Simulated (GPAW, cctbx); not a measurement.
# AuSb₂: does the functional change the density? PBE, LDA and r²SCAN

AuSb₂ in the cubic space group Fm3̄m, a = 6.886 Å. The same cell was run with PBE, LDA and r²SCAN in GPAW, and the bars show how far three structure factors of the conventional cell lie from those by PBE. The geometry is the one relaxed with PBE. Core electrons are frozen as in free atoms, for r²SCAN as in those by PBE.

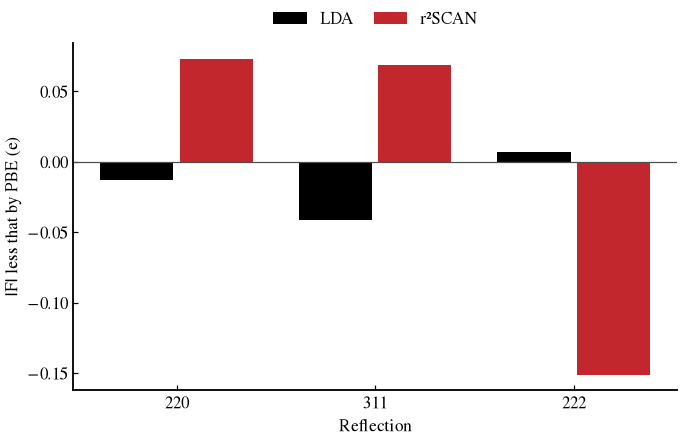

| functional | F(220) (e) | F(311) (e) | F(222) (e) |
| --- | --- | --- | --- |
| PBE | 591.273 | 254.686 | 52.335 |
| LDA | 591.260 | 254.645 | 52.342 |
| r²SCAN | 591.346 | 254.755 | 52.184 |

The largest difference is −0.151 e, by r²SCAN on 222. For comparison, bonding itself changes |F| of 222 by 0.455 e with PBE, so the functional matters on that scale. Whether AuSb₂ takes this structure at room conditions isn't tested here.

Values given without a source come from calculations.

Wall times of the underlying runs (Sb2Au), all on 1 thread of Intel Xeon at 2.80GHz (Skylake/Cascade Lake), shared host:

| program | run | level | atoms | k-mesh | cutoff | runs | wall time |
| --- | --- | --- | --- | --- | --- | --- | --- |
| GPAW | SCF and density | PBE | 3 | 6×6×6 | 450 eV | 1 | 21 s |
| cctbx | structure factors | – | – | – | – | 3 | 0.39 to 0.5 s each |
| GPAW | SCF and density | LDA | 3 | 6×6×6 | 450 eV | 1 | 27 s |
| GPAW | SCF and density | r2SCAN | 3 | 6×6×6 | 450 eV | 1 | 86 s |

Each time is that of one step. Some steps read the files of earlier runs, which need not all be listed here.
